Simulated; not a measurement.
CH5B2F: several calculations on one system

## 1. Relaxation

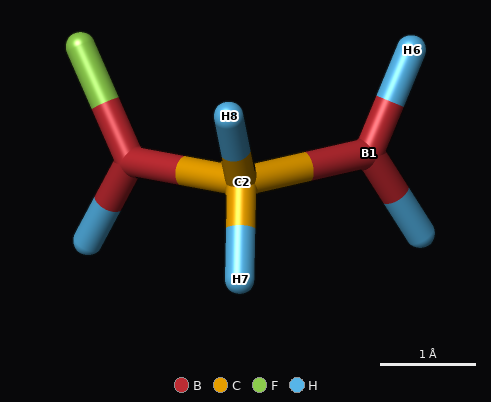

CH5B2F, before the relaxation. A stick model, seen face on.

The run was meant to prepare an end point of a later path (torsion) calculation, from a guessed geometry; whether the relaxed structure still is that end point isn't judged here.

Computed with RKS PBE0-D4/def2-SVP.

Input
```yaml
crystal:
  periodic: [false, false, false]
  atoms:
    - { symbol: B, position_ang: [-0.32552, 1.18585, -0.45335] }
    - { symbol: C, position_ang: [0.61631, 0.10922, 0.19125] }
    - { symbol: B, position_ang: [-0.18769, -1.24535, 0.22012] }
    - { symbol: F, position_ang: [-0.95416, -1.51609, 1.25666] }
    - { symbol: H, position_ang: [-0.34593, 1.32251, -1.61392] }
    - { symbol: H, position_ang: [-1.02751, 1.83288, 0.22019] }
    - { symbol: H, position_ang: [1.52107, -0.02203, -0.39916] }
    - { symbol: H, position_ang: [0.87719, 0.3842, 1.21233] }
    - { symbol: H, position_ang: [-0.17376, -2.05118, -0.63413] }
basis:
  gaussian: { orbitals: def2-SVP }
hamiltonian:
  xc: pbe0
  dispersion: d4
relax:
  f_tol: 0.015
  max_steps: 40
```

Launched with:
```bash
dft run input.yaml --threads 1 --pin off --max-ram 2048MiB --backend cpu --events-out ev --progress --plain --runs-dir out
```

Where does the relaxation end?

The largest moves after the best rigid fit, 0.34 Å, are those of F4 and H6. By element the largest moves are H 0.34 Å, F 0.33 Å, C 0.13 Å, B 0.03 Å. Some distances before and after: B1–H5 1.169 → 1.210 Å, C2–H7 1.088 → 1.108 Å, B1–C2 1.569 → 1.554 Å, C2–B3 1.575 → 1.562 Å. Bond angles that change, for instance: B3–C2–H7 109.3° → 102.9°, B1–C2–H7 111.0° → 105.9°, B1–C2–H8 110.8° → 114.9°. The energy falls by 0.089 eV in 11 accepted moves (12 points after the start). Largest force component: 1.1 eV/Å at the start, 0.0036 eV/Å at the end. The line search rejected the trial step at point 11 of the run, counted from 0. The run took of the order of 30 core-seconds on a shared host.

The structure at the end:

```xyz
9

B    -0.3015    1.1837   -0.4695
C     0.5491    0.1373    0.3020
B    -0.1800   -1.2408    0.2148
F    -0.7355   -1.7660    1.2973
H    -0.4504    1.0803   -1.6663
H    -0.8500    2.0959    0.1048
H     1.4591   -0.0258   -0.3095
H     0.7911    0.4120    1.3376
H    -0.2820   -1.8765   -0.8112
```

The end point in the same view:

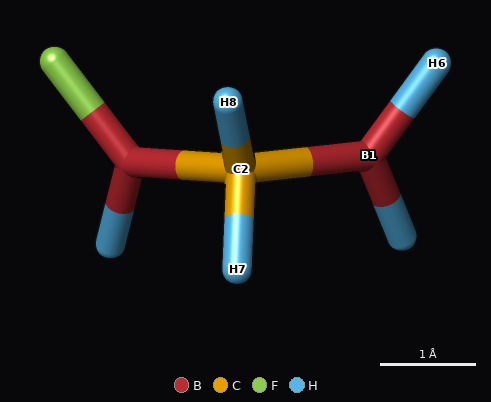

## 2. Relaxation

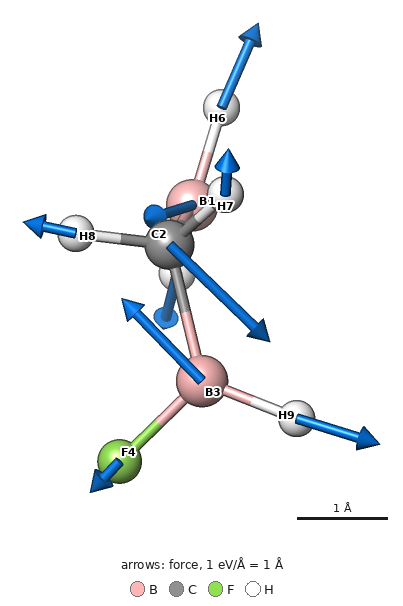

Starting geometry of CH5B2F with the computed forces as blue arrows. The picture is a ball-and-stick view, seen from a free direction.

The run was meant to prepare an end point of a later path (torsion) calculation, from a guessed geometry; whether the relaxed structure still is that end point isn't judged here.

The calculation used RKS PBE0-D4/def2-SVP.

Input
```yaml
crystal:
  periodic: [false, false, false]
  atoms:
    - { symbol: B, position_ang: [-0.32552, 1.18585, -0.45335] }
    - { symbol: C, position_ang: [0.61631, 0.10922, 0.19125] }
    - { symbol: B, position_ang: [1.89617, 0.01326, -0.72246] }
    - { symbol: F, position_ang: [1.8962, -0.81892, -1.74358] }
    - { symbol: H, position_ang: [-0.34593, 1.32251, -1.61392] }
    - { symbol: H, position_ang: [-1.02751, 1.83288, 0.22019] }
    - { symbol: H, position_ang: [0.91321, 0.40163, 1.19661] }
    - { symbol: H, position_ang: [0.13008, -0.86503, 0.21744] }
    - { symbol: H, position_ang: [2.87298, 0.64869, -0.57634] }
basis:
  gaussian: { orbitals: def2-SVP }
hamiltonian:
  xc: pbe0
  dispersion: d4
relax:
  f_tol: 0.015
  max_steps: 40
```

Launched with:
```bash
dft run input.yaml --threads 1 --pin off --max-ram 2048MiB --backend cpu --events-out ev --progress --plain --runs-dir out
```

**Is this structure relaxed? If not, where do the atoms go?**

It isn't relaxed: the largest force vector, on C2, is 1.58 eV/Å. The final displacements have little in common with the starting forces (cosine between the two patterns −0.17). Over 24 accepted moves (27 points after the start) the energy falls by 21.7 kJ/mol. Largest force component: 1.3 eV/Å at the start, 0.0053 eV/Å at the end. The line search rejected the trial steps at points 9, 12, 15 of the run, counted from 0. The largest move after the best rigid fit is that of H6, 1.19 Å. Largest moves by element: H 1.19 Å, F 0.41 Å, C 0.21 Å, B 0.09 Å. Among the contacts that change: B1–H5 1.169 → 1.209 Å, C2–H7 1.088 → 1.108 Å, B1–C2 1.569 → 1.553 Å, C2–B3 1.575 → 1.561 Å. Bond angles that change, for instance: B3–C2–H7 109.3° → 102.7°, B1–C2–H7 111.0° → 106.0°, B1–C2–H8 110.8° → 114.9°. Among other motions, groups turn about B1–C2 by about 75°.

## 3. Path

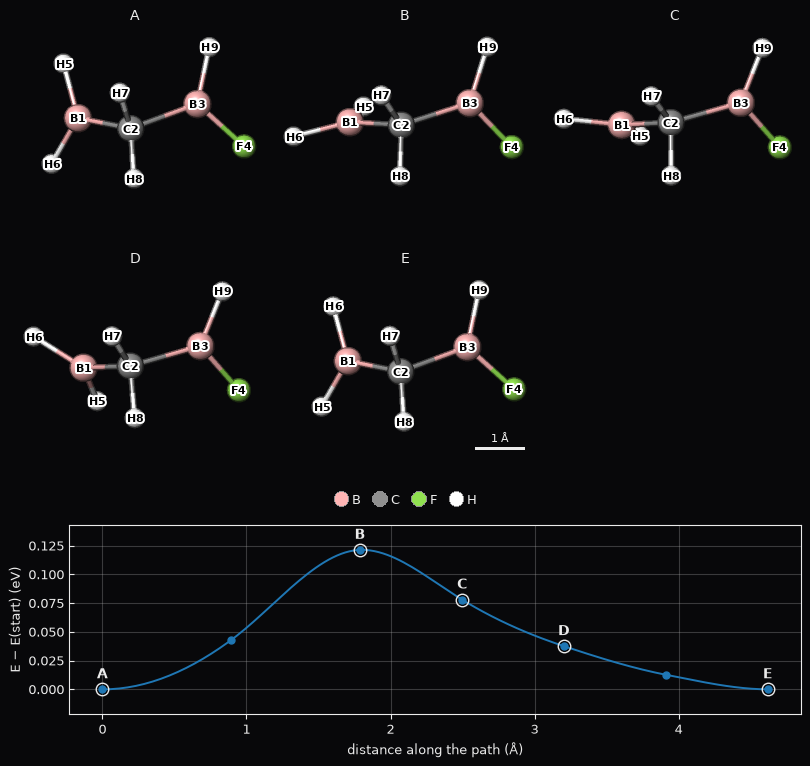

NEB run on CH5B2F. Images are numbered from 0 (start) to 6 (end). Frames A to E are images 0, 2, 3, 4, 6. The picture is a ball-and-stick view, seen at a tilt.

Theory: RKS PBE0-D4/def2-SVP. Settings: 5 movable images; climbing image; force threshold 0.03 eV/Å; iteration limit 60; starting path through a guess of the saddle point.

What happens along the path, and what is the barrier?

The motion is a rotation about the B1–C2 bond by about 180°. No bond forms or breaks between the ends. Bond angles that change up to the highest image, for instance: B3–C2–H7 102.9° → 114.2°, B1–C2–H8 114.9° → 104.9°. The two ends have the same energy, and the highest point, image 2, lies 0.121 eV above the start. The band is converged.

The run took of the order of 3 core-minutes on a shared host.
